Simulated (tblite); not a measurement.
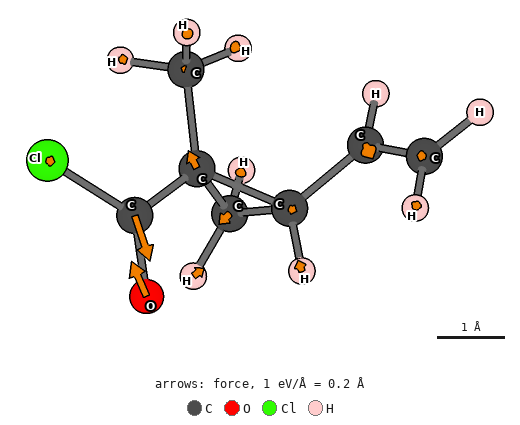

Starting geometry of C₇H₉ClO with the computed forces as orange arrows. The picture is a ball-and-stick view, seen at a tilt.

The calculation used GFN2-xTB geometry optimisation, gas phase in tblite. 

**What follows when this structure is relaxed?**

It isn't relaxed: the largest force vector, on a C atom, is 3.74 eV/Å. The final displacements have little in common with the starting forces (cosine between the two patterns 0.25). The O atom moves most after the best rigid fit: 0.34 Å. By element the largest moves are O 0.34 Å, H 0.26 Å, C 0.18 Å, Cl 0.16 Å. Near-neighbour distances that change, for instance: C–O 1.243 → 1.191 Å, C–H 1.114 → 1.084 Å, C–C 1.518 → 1.545 Å, C–C 1.487 → 1.468 Å. Bond angles that change, for instance: C–C–O 116.5° → 127.2°, C–C–C 111.0° → 119.8°, C–C–Cl 122.4° → 114.1°. The energy falls by 0.554 eV in 87 geometry steps.
